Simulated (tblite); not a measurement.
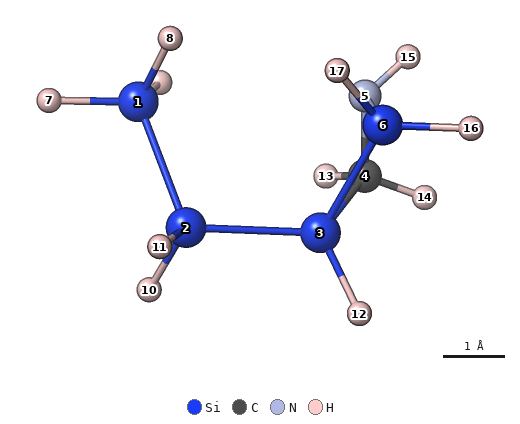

**Figure 1.** The input geometry (ball-and-stick view, seen on its broad side; atoms are numbered from 1 in the order of the input).

# Geometry relaxation, with input and output: CH₁₁NSi₄

System: CH₁₁NSi₄.
Method: GFN2-xTB geometry optimisation, gas phase (tblite 0.8.0).

## Input
```
{"job": {"xc": "GFN2-xTB", "basis": "xTB", "kind": "relax"}, "charge": 0, "multiplicity": 1}
Si     1.955200    -0.152200     1.629000
Si     1.401000     1.436800     0.051600
Si    -0.460200     0.870100    -1.040100
C     -0.615300    -0.999200    -1.417700
N     -1.196100    -1.323000    -0.069400
Si    -2.081400     0.103900     0.270600
H      3.188400     0.260900     2.338700
H      0.877600    -0.271100     2.653500
H      2.212900    -1.471600     0.996300
H      2.527300     1.593800    -0.899700
H      1.220000     2.759200     0.712700
H     -0.863400     1.740100    -2.195100
H      0.341400    -1.493300    -1.592800
H     -1.274700    -1.220500    -2.259700
H     -1.799800    -2.135400    -0.055200
H     -3.431400    -0.057900    -0.296400
H     -2.008400     0.371300     1.731200
```

The first line tells a small driver script what to run in tblite; the rest is the geometry in Å.

Run as:
```bash
OMP_NUM_THREADS=1 python <driver script> task.json out
```

## The program's output
```
step      E/eV     max force
  0    -476.78544    2.223
  1    -476.93664    0.828
  2    -477.00164    0.705
  3    -477.05372    0.676
  4    -477.12453    0.623
  5    -477.16610    0.607
  6    -477.20325    0.466
  7    -477.23108    0.452
  8    -477.25376    0.444
  9    -477.27418    0.295
 10    -477.28714    0.270
 11    -477.29495    0.233
 12    -477.30348    0.342
 13    -477.31086    0.294
 14    -477.31579    0.154
 15    -477.31901    0.131
 16    -477.32122    0.127
 17    -477.32301    0.142
 18    -477.32454    0.114
 19    -477.32589    0.134
 20    -477.32749    0.143
 21    -477.32957    0.164
 22    -477.33203    0.186
 23    -477.33467    0.161
 24    -477.33719    0.121
 25    -477.33918    0.109
 26    -477.34061    0.097
 27    -477.34194    0.115
 28    -477.34356    0.132
 29    -477.34559    0.150
 30    -477.34778    0.140
 31    -477.34952    0.108
 32    -477.35079    0.111
 33    -477.35216    0.115
 34    -477.35396    0.153
 35    -477.35579    0.161
 36    -477.35720    0.120
 37    -477.35813    0.071
 38    -477.35886    0.090
 39    -477.35972    0.088
 40    -477.36061    0.080
 41    -477.36130    0.080
 42    -477.36179    0.055
 43    -477.36221    0.061
 44    -477.36271    0.054
 45    -477.36344    0.064
 46    -477.36401    0.051
 47    -477.36447    0.055
 48    -477.36487    0.051
 49    -477.36527    0.050
 50    -477.36565    0.049
 51    -477.36596    0.042
 52    -477.36614    0.034
 53    -477.36628    0.037
 54    -477.36647    0.048
 55    -477.36677    0.054
 56    -477.36709    0.067
 57    -477.36740    0.064
 58    -477.36768    0.051
 59    -477.36800    0.049
 60    -477.36839    0.061
 61    -477.36877    0.056
 62    -477.36900    0.044
 63    -477.36916    0.032
 64    -477.36934    0.040
 65    -477.36964    0.061
 66    -477.37011    0.071
 67    -477.37066    0.077
 68    -477.37118    0.063
 69    -477.37162    0.050
 70    -477.37200    0.059
 71    -477.37232    0.038
 72    -477.37255    0.041
 73    -477.37273    0.024
 74    -477.37290    0.033
 75    -477.37304    0.040
 76    -477.37333    0.042
 77    -477.37363    0.038
 78    -477.37390    0.031
 79    -477.37406    0.024
 80    -477.37416    0.025
 81    -477.37423    0.020
 82    -477.37432    0.020
 83    -477.37443    0.020
 84    -477.37454    0.026
 85    -477.37461    0.022
 86    -477.37466    0.015
 87    -477.37470    0.016
 88    -477.37476    0.018
 89    -477.37483    0.020
 90    -477.37489    0.015
 91    -477.37493    0.016
 92    -477.37498    0.017
 93    -477.37503    0.025
 94    -477.37508    0.025
 95    -477.37512    0.017
 96    -477.37516    0.015
 97    -477.37521    0.014
 98    -477.37526    0.022
 99    -477.37531    0.021
100    -477.37534    0.014
101    -477.37537    0.011
102    -477.37539    0.012
103    -477.37542    0.011
104    -477.37545    0.012
105    -477.37547    0.013
106    -477.37550    0.013
107    -477.37552    0.010
108    -477.37554    0.009
109    -477.37555    0.007
110    -477.37556    0.009
111    -477.37556    0.008
112    -477.37557    0.007
113    -477.37558    0.009
114    -477.37559    0.011
115    -477.37559    0.010
116    -477.37560    0.008
117    -477.37560    0.005
118    -477.37561    0.006
119    -477.37561    0.007
120    -477.37561    0.006
121    -477.37562    0.005
122    -477.37562    0.005
123    -477.37563    0.007
124    -477.37563    0.008
125    -477.37564    0.007
126    -477.37564    0.006
127    -477.37565    0.008
128    -477.37566    0.012
129    -477.37567    0.014
130    -477.37569    0.014
131    -477.37572    0.017
132    -477.37575    0.015
133    -477.37578    0.010
134    -477.37580    0.010
135    -477.37582    0.013
136    -477.37584    0.020
137    -477.37588    0.019
138    -477.37592    0.014
139    -477.37595    0.013
140    -477.37597    0.015
141    -477.37600    0.020
142    -477.37603    0.015
143    -477.37605    0.010
144    -477.37607    0.011
145    -477.37608    0.015
146    -477.37610    0.019
147    -477.37613    0.016
148    -477.37615    0.011
149    -477.37616    0.010
150    -477.37618    0.012
151    -477.37620    0.013
152    -477.37621    0.011
153    -477.37623    0.010
154    -477.37625    0.010
155    -477.37626    0.009
156    -477.37627    0.009
157    -477.37629    0.010
158    -477.37630    0.011
159    -477.37631    0.009
160    -477.37633    0.009
161    -477.37634    0.011
162    -477.37637    0.017
163    -477.37641    0.025
164    -477.37647    0.036
165    -477.37656    0.043
166    -477.37666    0.038
167    -477.37677    0.026
168    -477.37685    0.023
169    -477.37690    0.025
170    -477.37696    0.028
171    -477.37705    0.027
172    -477.37721    0.044
173    -477.37735    0.043
174    -477.37748    0.041
175    -477.37758    0.040
176    -477.37769    0.031
177    -477.37782    0.034
178    -477.37792    0.027
179    -477.37803    0.022
180    -477.37814    0.032
181    -477.37825    0.030
182    -477.37831    0.058
183    -477.37846    0.031
184    -477.37853    0.017
185    -477.37862    0.020
186    -477.37870    0.024
187    -477.37891    0.040
188    -477.37912    0.041
189    -477.37920    0.043
190    -477.37945    0.026
191    -477.37957    0.021
192    -477.37967    0.023
193    -477.37975    0.021
194    -477.37988    0.028
195    -477.38001    0.026
196    -477.38012    0.024
197    -477.38020    0.027
198    -477.38027    0.019
199    -477.38031    0.018
200    -477.38039    0.019
201    -477.38046    0.020
202    -477.38053    0.016
203    -477.38058    0.019
204    -477.38061    0.014
205    -477.38065    0.018
206    -477.38071    0.018
207    -477.38080    0.015
208    -477.38083    0.015
209    -477.38087    0.017
210    -477.38090    0.015
211    -477.38093    0.015
212    -477.38096    0.013
213    -477.38099    0.013
214    -477.38101    0.012
215    -477.38102    0.008
216    -477.38104    0.010
217    -477.38105    0.010
218    -477.38106    0.009
219    -477.38108    0.007
220    -477.38109    0.006
221    -477.38110    0.007
222    -477.38111    0.007
223    -477.38112    0.007
224    -477.38112    0.005
225    -477.38113    0.005
226    -477.38114    0.008
227    -477.38114    0.008
228    -477.38115    0.007
229    -477.38116    0.005
230    -477.38116    0.005
231    -477.38117    0.006
232    -477.38117    0.005
233    -477.38117    0.003
```

## Trajectory as extended XYZ (Å, eV, eV/Å), 12 frames, from step=0 to step=233
```
17
Properties=species:S:1:pos:R:3:forces:R:3 step=0 energy=-476.78544
Si    1.9552   -0.1522    1.6290    0.0260  -0.1830   0.3380
Si    1.4010    1.4368    0.0516    1.1360   0.3280   0.4830
Si   -0.4602    0.8701   -1.0401   -0.2850   1.2370  -1.7300
C    -0.6153   -0.9992   -1.4177    0.2800  -0.1210   0.5620
N    -1.1961   -1.3230   -0.0694   -0.0100  -0.6520  -1.2490
Si   -2.0814    0.1039    0.2706   -1.4530   0.6580   1.5480
H     3.1884    0.2609    2.3387   -0.1930  -0.2020  -0.0540
H     0.8776   -0.2711    2.6535    0.3910  -0.0610  -0.3170
H     2.2129   -1.4716    0.9963   -0.0720   0.3210   0.2660
H     2.5273    1.5938   -0.8997   -0.0710   0.1580   0.1230
H     1.2200    2.7592    0.7127    0.0740  -0.1960  -0.2420
H    -0.8634    1.7401   -2.1951    0.1080  -0.3300   0.1140
H     0.3414   -1.4933   -1.5928   -0.1230  -0.3890   0.1310
H    -1.2747   -1.2205   -2.2597   -0.0240  -0.1090   0.1580
H    -1.7998   -2.1354   -0.0552    0.6160  -0.4750  -0.0810
H    -3.4314   -0.0579   -0.2964   -0.1230   0.2190   0.3010
H    -2.0084    0.3713    1.7312   -0.2780  -0.2010  -0.3510
17
Properties=species:S:1:pos:R:3:forces:R:3 step=21 energy=-477.32957
Si    2.0048   -0.1374    1.6381   -0.0040   0.0890  -0.0710
Si    1.4615    1.4431    0.0190   -0.0370  -0.0480   0.0040
Si   -0.5310    0.9394   -1.0877    0.0870   0.0320   0.1350
C    -0.5977   -0.9606   -1.4203   -0.0150  -0.0350  -0.0110
N    -1.3651   -1.2878   -0.2256    0.0570  -0.0120  -0.0040
Si   -2.2195    0.1123    0.3021    0.0120  -0.0360  -0.0210
H     3.2192    0.1737    2.4022   -0.0100  -0.0110  -0.0150
H     0.9277   -0.2723    2.6213    0.0100  -0.0090  -0.0080
H     2.2297   -1.4604    1.0477   -0.0020   0.0160   0.0120
H     2.6073    1.6711   -0.8850   -0.0440  -0.0130   0.0090
H     1.2821    2.7717    0.6390    0.0160  -0.0210  -0.0150
H    -0.8509    1.6455   -2.3404   -0.0250   0.0550  -0.0690
H     0.3531   -1.5009   -1.4602   -0.0080  -0.0120   0.1370
H    -1.1426   -1.2258   -2.3335    0.0010  -0.0030  -0.0500
H    -1.5805   -2.2597   -0.0660   -0.0540   0.0060  -0.0520
H    -3.6503    0.1580   -0.0578    0.0120   0.0210  -0.0040
H    -2.1550    0.2022    1.7644    0.0040  -0.0180   0.0240
17
Properties=species:S:1:pos:R:3:forces:R:3 step=42 energy=-477.36179
Si    2.0365   -0.1021    1.6149    0.0170   0.0020   0.0090
Si    1.4806    1.4686    0.0063    0.0160   0.0290  -0.0080
Si   -0.5323    0.9280   -1.0048   -0.0130   0.0100  -0.0420
C    -0.5550   -0.9749   -1.3570    0.0240   0.0290   0.0030
N    -1.5195   -1.3243   -0.3273   -0.0180  -0.0110  -0.0250
Si   -2.2561    0.0879    0.3182   -0.0170  -0.0520   0.0070
H     3.2528    0.2011    2.3723    0.0300  -0.0050   0.0140
H     0.9638   -0.2527    2.6015    0.0060   0.0110  -0.0060
H     2.2477   -1.4244    1.0187    0.0190   0.0040   0.0050
H     2.5686    1.6538   -0.9715    0.0090  -0.0110   0.0230
H     1.3550    2.8138    0.5971    0.0050  -0.0110  -0.0010
H    -0.8838    1.6293   -2.2584   -0.0050   0.0050   0.0000
H     0.3971   -1.4911   -1.1898    0.0000  -0.0370   0.0050
H    -0.9001   -1.2627   -2.3562   -0.0120   0.0280   0.0010
H    -1.8032   -2.2896   -0.2725   -0.0320   0.0200   0.0280
H    -3.6752    0.2811   -0.0201   -0.0360  -0.0140  -0.0230
H    -2.1840    0.0702    1.7857    0.0080   0.0020   0.0100
17
Properties=species:S:1:pos:R:3:forces:R:3 step=63 energy=-477.36916
Si    2.1170   -0.0701    1.6283    0.0020  -0.0020   0.0020
Si    1.4997    1.4650    0.0087   -0.0150  -0.0090   0.0050
Si   -0.5403    0.9152   -0.9590    0.0250  -0.0190  -0.0070
C    -0.5679   -0.9832   -1.3404   -0.0070  -0.0170   0.0020
N    -1.6323   -1.3317   -0.4149   -0.0030   0.0050   0.0030
Si   -2.3152    0.0687    0.3021   -0.0010   0.0170  -0.0080
H     3.3338    0.2318    2.3873   -0.0020   0.0180  -0.0070
H     1.0405   -0.2156    2.6117    0.0160  -0.0190   0.0140
H     2.3413   -1.3917    1.0348    0.0030  -0.0080   0.0160
H     2.5838    1.6295   -0.9764   -0.0130   0.0050  -0.0100
H     1.3804    2.8175    0.5805    0.0020   0.0080   0.0030
H    -0.8771    1.6348   -2.2068   -0.0060   0.0010  -0.0080
H     0.3561   -1.5208   -1.0946   -0.0030  -0.0010   0.0020
H    -0.8270   -1.2542   -2.3697    0.0000   0.0300  -0.0040
H    -1.9295   -2.2929   -0.3800    0.0010  -0.0040   0.0090
H    -3.7370    0.2615   -0.0259   -0.0080   0.0110  -0.0150
H    -2.2333    0.0483    1.7716    0.0100  -0.0180   0.0040
17
Properties=species:S:1:pos:R:3:forces:R:3 step=84 energy=-477.37454
Si    2.2124   -0.0474    1.6676    0.0020  -0.0070   0.0070
Si    1.4924    1.4310    0.0389    0.0050   0.0140  -0.0210
Si   -0.5449    0.8922   -0.9334    0.0000  -0.0030   0.0140
C    -0.6063   -0.9969   -1.3466    0.0080  -0.0050  -0.0120
N    -1.7297   -1.3303   -0.4894    0.0070  -0.0040   0.0120
Si   -2.3683    0.0680    0.2696   -0.0010   0.0140  -0.0030
H     3.4341    0.3595    2.3674    0.0010  -0.0010   0.0060
H     1.1878   -0.2334    2.6988    0.0050  -0.0010  -0.0010
H     2.4943   -1.3743    1.1116   -0.0010   0.0020  -0.0010
H     2.5429    1.5961   -0.9827    0.0020   0.0060   0.0080
H     1.3777    2.7903    0.5980   -0.0080  -0.0070  -0.0030
H    -0.8512    1.6317   -2.1781   -0.0040   0.0010  -0.0010
H     0.2894   -1.5628   -1.0628    0.0020  -0.0100   0.0030
H    -0.8156   -1.2371   -2.3942   -0.0040  -0.0050  -0.0100
H    -2.0413   -2.2874   -0.4684    0.0000   0.0020  -0.0020
H    -3.7759    0.3155   -0.0778   -0.0120   0.0090  -0.0030
H    -2.3048   -0.0026    1.7388   -0.0030  -0.0060   0.0080
17
Properties=species:S:1:pos:R:3:forces:R:3 step=105 energy=-477.37547
Si    2.2296   -0.0446    1.6741   -0.0020   0.0040  -0.0060
Si    1.4971    1.4272    0.0433   -0.0100   0.0030  -0.0080
Si   -0.5359    0.8810   -0.9345    0.0070  -0.0020  -0.0020
C    -0.6170   -1.0067   -1.3540    0.0000   0.0040   0.0030
N    -1.7153   -1.3369   -0.4624   -0.0020  -0.0020  -0.0010
Si   -2.3680    0.0729    0.2656    0.0020  -0.0020  -0.0020
H     3.4494    0.3722    2.3711    0.0050   0.0020   0.0060
H     1.2092   -0.2363    2.7076   -0.0020  -0.0010   0.0020
H     2.5210   -1.3694    1.1188   -0.0010  -0.0040  -0.0050
H     2.5546    1.6180   -0.9661   -0.0030   0.0010   0.0000
H     1.3483    2.7820    0.6053    0.0050  -0.0020   0.0050
H    -0.8473    1.6249   -2.1767    0.0060  -0.0050   0.0060
H     0.2797   -1.5845   -1.0989   -0.0010   0.0000  -0.0100
H    -0.8601   -1.2366   -2.3972    0.0070   0.0010   0.0060
H    -2.0520   -2.2858   -0.4639   -0.0040  -0.0010   0.0060
H    -3.7653    0.3478   -0.1092   -0.0010   0.0010   0.0020
H    -2.3347   -0.0133    1.7344   -0.0060   0.0010  -0.0020
17
Properties=species:S:1:pos:R:3:forces:R:3 step=127 energy=-477.37565
Si    2.2339   -0.0438    1.6707    0.0020  -0.0050   0.0030
Si    1.4970    1.4307    0.0452    0.0010   0.0020  -0.0020
Si   -0.5335    0.8779   -0.9325   -0.0020  -0.0020   0.0000
C    -0.6181   -1.0101   -1.3510    0.0000   0.0020   0.0010
N    -1.7122   -1.3393   -0.4536   -0.0020   0.0000   0.0020
Si   -2.3708    0.0735    0.2631    0.0010   0.0080  -0.0010
H     3.4529    0.3702    2.3718   -0.0010   0.0000  -0.0030
H     1.2130   -0.2388    2.7037    0.0020  -0.0020  -0.0020
H     2.5251   -1.3664    1.1093    0.0000   0.0010   0.0010
H     2.5511    1.6293   -0.9663   -0.0020   0.0000   0.0010
H     1.3495    2.7819    0.6164   -0.0030   0.0000  -0.0020
H    -0.8376    1.6207   -2.1770    0.0000  -0.0040   0.0030
H     0.2781   -1.5915   -1.1035    0.0010   0.0030   0.0000
H    -0.8673   -1.2364   -2.3935    0.0020  -0.0020   0.0020
H    -2.0535   -2.2866   -0.4547    0.0040  -0.0030  -0.0030
H    -3.7646    0.3528   -0.1229    0.0020   0.0000   0.0020
H    -2.3500   -0.0121    1.7319   -0.0040   0.0020  -0.0020
17
Properties=species:S:1:pos:R:3:forces:R:3 step=148 energy=-477.37615
Si    2.2634   -0.0632    1.6423    0.0000  -0.0040   0.0050
Si    1.4870    1.4393    0.0617   -0.0010   0.0030  -0.0020
Si   -0.5376    0.8805   -0.9235   -0.0070   0.0040  -0.0070
C    -0.6096   -1.0137   -1.3119    0.0050  -0.0010  -0.0010
N    -1.7068   -1.3340   -0.4146   -0.0050  -0.0020  -0.0080
Si   -2.4050    0.0922    0.2360    0.0070   0.0090  -0.0010
H     3.4828    0.3541    2.3404    0.0030   0.0010  -0.0010
H     1.2568   -0.2982    2.6805   -0.0020  -0.0050   0.0010
H     2.5701   -1.3674    1.0470   -0.0010   0.0020   0.0000
H     2.5282    1.6740   -0.9553    0.0020   0.0060  -0.0010
H     1.3251    2.7753    0.6634    0.0000   0.0020   0.0020
H    -0.8215    1.6010   -2.1859    0.0020   0.0000   0.0010
H     0.2867   -1.5877   -1.0499    0.0060  -0.0040   0.0020
H    -0.8501   -1.2556   -2.3529   -0.0060  -0.0050   0.0030
H    -2.0482   -2.2813   -0.4119   -0.0040  -0.0060   0.0000
H    -3.7821    0.3621   -0.2126   -0.0030   0.0010   0.0000
H    -2.4462    0.0348    1.7044    0.0020  -0.0010   0.0060
17
Properties=species:S:1:pos:R:3:forces:R:3 step=169 energy=-477.37690
Si    2.2946   -0.0857    1.5946    0.0080   0.0060   0.0000
Si    1.4678    1.4667    0.0874   -0.0010  -0.0140  -0.0060
Si   -0.5322    0.8712   -0.9298    0.0000   0.0080   0.0240
C    -0.5970   -1.0351   -1.2556    0.0010  -0.0060  -0.0070
N    -1.7402   -1.3195   -0.4058    0.0110  -0.0130   0.0010
Si   -2.4359    0.1259    0.2009    0.0040   0.0120   0.0010
H     3.5152    0.3204    2.2974   -0.0070   0.0100   0.0060
H     1.3016   -0.3894    2.6283    0.0050  -0.0020   0.0000
H     2.6257   -1.3552    0.9400   -0.0090  -0.0010  -0.0060
H     2.4983    1.7826   -0.9184    0.0010   0.0030   0.0010
H     1.2635    2.7705    0.7452   -0.0050  -0.0130   0.0030
H    -0.7783    1.5516   -2.2207   -0.0020   0.0020  -0.0150
H     0.2825   -1.6030   -0.9295    0.0070   0.0070   0.0070
H    -0.7877   -1.3154   -2.2971   -0.0040  -0.0020  -0.0110
H    -2.0737   -2.2687   -0.3697   -0.0130  -0.0060  -0.0030
H    -3.8036    0.3883   -0.2793    0.0000   0.0010  -0.0050
H    -2.5077    0.1068    1.6695    0.0040   0.0070   0.0110
17
Properties=species:S:1:pos:R:3:forces:R:3 step=190 energy=-477.37945
Si    2.4706   -0.1367    1.4518    0.0040   0.0080   0.0190
Si    1.3985    1.4877    0.1949    0.0230  -0.0090   0.0010
Si   -0.5105    0.8211   -0.9397    0.0010   0.0010   0.0080
C    -0.6020   -1.1067   -1.0820   -0.0110  -0.0010   0.0020
N    -1.8441   -1.2760   -0.3484   -0.0220  -0.0050   0.0060
Si   -2.5412    0.2389    0.0527   -0.0140   0.0120   0.0000
H     3.6628    0.3260    2.1694   -0.0040  -0.0030  -0.0130
H     1.5705   -0.6775    2.4745   -0.0010  -0.0100  -0.0120
H     2.9093   -1.2702    0.6303   -0.0060   0.0140   0.0030
H     2.3487    2.1146   -0.7400    0.0100  -0.0040  -0.0100
H     1.0302    2.6218    1.0610   -0.0110   0.0100   0.0150
H    -0.6063    1.3641   -2.3128    0.0040   0.0110  -0.0150
H     0.2142   -1.6571   -0.5989    0.0180  -0.0010   0.0110
H    -0.6810   -1.4877   -2.1054   -0.0090  -0.0070  -0.0140
H    -2.2265   -2.2041   -0.2725    0.0130  -0.0230   0.0000
H    -3.8489    0.4796   -0.5800   -0.0020   0.0070  -0.0080
H    -2.7514    0.3743    1.5023    0.0060  -0.0010   0.0080
17
Properties=species:S:1:pos:R:3:forces:R:3 step=211 energy=-477.38093
Si    2.5635   -0.1536    1.3617   -0.0020  -0.0020  -0.0040
Si    1.3570    1.4920    0.2649    0.0050   0.0050   0.0050
Si   -0.4957    0.7912   -0.9428    0.0040  -0.0030   0.0070
C    -0.6154   -1.1410   -0.9736   -0.0010   0.0010  -0.0010
N    -1.8949   -1.2479   -0.2931   -0.0030   0.0130   0.0060
Si   -2.5936    0.3001   -0.0431   -0.0010  -0.0130  -0.0030
H     3.7387    0.3229    2.0961    0.0020   0.0030   0.0040
H     1.7260   -0.8511    2.3421    0.0030   0.0010  -0.0080
H     3.0572   -1.1723    0.4291   -0.0020  -0.0010   0.0010
H     2.2454    2.2799   -0.6079   -0.0030  -0.0070   0.0040
H     0.9050    2.5007    1.2414    0.0010   0.0040  -0.0010
H    -0.4846    1.2564   -2.3481   -0.0040   0.0000  -0.0050
H     0.1693   -1.6705   -0.4186   -0.0060  -0.0010   0.0020
H    -0.6521   -1.5833   -1.9751    0.0000   0.0000   0.0010
H    -2.2894   -2.1669   -0.1744    0.0020   0.0070  -0.0030
H    -3.8496    0.5237   -0.7801    0.0040  -0.0030   0.0030
H    -2.8938    0.5319    1.3786    0.0020  -0.0040  -0.0090
17
Properties=species:S:1:pos:R:3:forces:R:3 step=233 energy=-477.38117
Si    2.6012   -0.1541    1.3336   -0.0010  -0.0010   0.0010
Si    1.3478    1.4919    0.2917   -0.0020   0.0010  -0.0010
Si   -0.4920    0.7811   -0.9304    0.0010   0.0010   0.0010
C    -0.6229   -1.1505   -0.9340    0.0010   0.0000   0.0000
N    -1.9177   -1.2393   -0.2803    0.0020   0.0000   0.0000
Si   -2.6152    0.3155   -0.0773   -0.0010   0.0000   0.0010
H     3.7679    0.3314    2.0763    0.0000  -0.0010   0.0000
H     1.7887   -0.9025    2.2971    0.0000   0.0010  -0.0030
H     3.1127   -1.1321    0.3676    0.0010   0.0000   0.0010
H     2.2125    2.3166   -0.5702    0.0000   0.0000  -0.0020
H     0.8833    2.4695    1.2936    0.0000  -0.0020   0.0000
H    -0.4530    1.2203   -2.3441    0.0010   0.0010   0.0000
H     0.1452   -1.6773   -0.3537   -0.0030   0.0010   0.0000
H    -0.6399   -1.6070   -1.9297    0.0000  -0.0010   0.0010
H    -2.3226   -2.1536   -0.1619   -0.0010   0.0000  -0.0010
H    -3.8488    0.5342   -0.8526    0.0010   0.0000   0.0000
H    -2.9541    0.5679    1.3315    0.0000   0.0000   0.0000
```

## Summary

```csv
quantity,value
outcome,converged
total energy,−477.3812 eV
hardware,"1 CPU thread, shared host"
wall time,1.7 s
peak memory,0.19 GiB
```

Hardware: one thread of Arm Neoverse V2. The machine was shared with other jobs.
